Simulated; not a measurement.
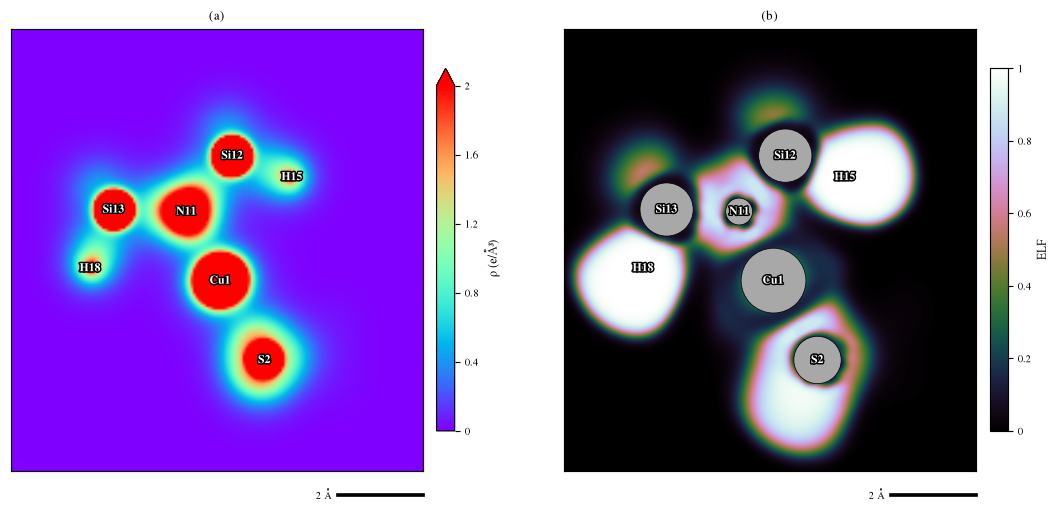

*C2H12CuNSSi2 (Cu(SMe2)(N(SiH3)2)). (a) electron density; (b) ELF on the plane of atoms Cu1, N11 and Si12. Grey discs cover the atomic cores in the ELF map.*

Geometry: r2SCAN-D4/def2-SVP.

Theory: RKS PBE0-D4/def2-TZVP.

Input file:

```
crystal:
  periodic: [false, false, false]
  atoms:
    - {symbol: Cu, position_ang: [-0.070178, -0.585678, 0.018852]}
    - {symbol: S, position_ang: [-0.081443, -0.595467, 2.171663]}
    - {symbol: C, position_ang: [-1.344255, 0.642608, 2.610329]}
    - {symbol: C, position_ang: [1.426794, 0.315821, 2.635033]}
    - {symbol: H, position_ang: [-1.170326, 1.583214, 2.069171]}
    - {symbol: H, position_ang: [-1.331593, 0.809585, 3.697647]}
    - {symbol: H, position_ang: [-2.316015, 0.224157, 2.315584]}
    - {symbol: H, position_ang: [1.483409, 1.272164, 2.096487]}
    - {symbol: H, position_ang: [1.436817, 0.479117, 3.722970]}
    - {symbol: H, position_ang: [2.279486, -0.315882, 2.351810]}
    - {symbol: N, position_ang: [-0.068526, -0.497081, -1.809586]}
    - {symbol: Si, position_ang: [-0.003641, 1.105799, -2.430885]}
    - {symbol: Si, position_ang: [-0.069941, -1.975433, -2.692497]}
    - {symbol: H, position_ang: [1.258828, 1.426764, -3.184387]}
    - {symbol: H, position_ang: [-0.074634, 2.093909, -1.296491]}
    - {symbol: H, position_ang: [-1.137465, 1.443095, -3.360038]}
    - {symbol: H, position_ang: [-1.198262, -2.076282, -3.682304]}
    - {symbol: H, position_ang: [-0.208880, -3.137797, -1.752539]}
    - {symbol: H, position_ang: [1.189815, -2.212642, -3.480840]}
basis:
  gaussian: {orbitals: def2-TZVP, initial_orbitals: start.molden}
hamiltonian: {xc: pbe0, dispersion: d4}
scf: {omitted_lower_state_checks: [starts]}
output: {orbitals: {seedname: orbitals}}
```

Command:

```sh
dft run in.yaml --threads 4 --pin off --events-out ev --progress --plain --max-ram 4787MiB
```

> What do the fields say about this system?

Atoms in the plane: Cu, S, N, Si and H. Si–N (1.72 Å): the density is about 1.1 e/Å³ at the midpoint; the ELF peaks at about 0.90 between the atoms, as expected for a polar covalent bond. Cu–N (1.83 Å): ρ at the midpoint is about 0.83 e/Å³; the ELF peaks at about 0.85 in the valence shell of N, 0.7 Å from its nucleus, and is about 0.25 at the midpoint. Cu–S (2.15 Å): ρ is about 0.7 e/Å³ halfway; the ELF peaks at about 0.85 between the atoms. Si–H (1.50 Å): ρ is about 0.78 e/Å³ halfway; the ELF climbs to about 1 towards the hydrogen, as it does in any bond to H.

Timing: the PBE0-D4/def2-TZVP single point behind this (19 atoms in its input) took 13 s (wall time) on 4 threads of Arm Neoverse V1. The host was shared, and the program was a development build.
